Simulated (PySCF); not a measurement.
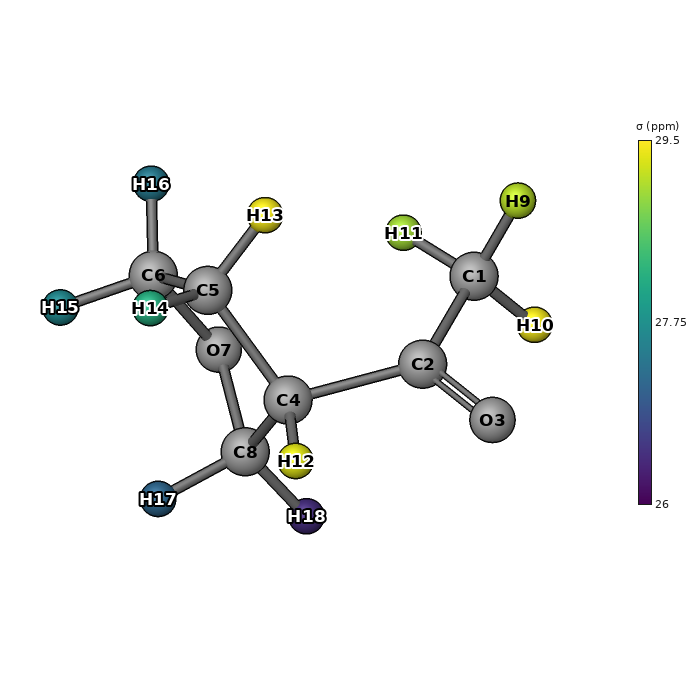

Atoms are coloured by their isotropic NMR shieldings (H only, the others grey). Geometry: a frame of a GFN2-xTB molecular-dynamics simulation, not a minimum. Properties computed with GIAO PBE0/pcSseg-1 NMR shielding, non-relativistic, gas phase (PySCF 2.14.0).

Which H atom is the most shielded (lowest chemical shift)?

H10, H13 (29.43 ppm).

Which H atom is the least shielded (highest chemical shift)?

H18 (26.47 ppm).

How wide is the range of H shifts?

2.96 ppm.

Give the isotropic NMR shieldings of the H atoms atom by atom.

```csv
atom,σ (ppm)
H9,29.13
H10,29.43
H11,29.02
H12,29.33
H13,29.43
H14,28.20
H15,27.63
H16,27.43
H17,27.16
H18,26.47
```

Time and hardware: the PBE0/pcSseg-1 NMR shielding run behind this (18 atoms in its input) took 80 s of wall time on one thread (processor not recorded).
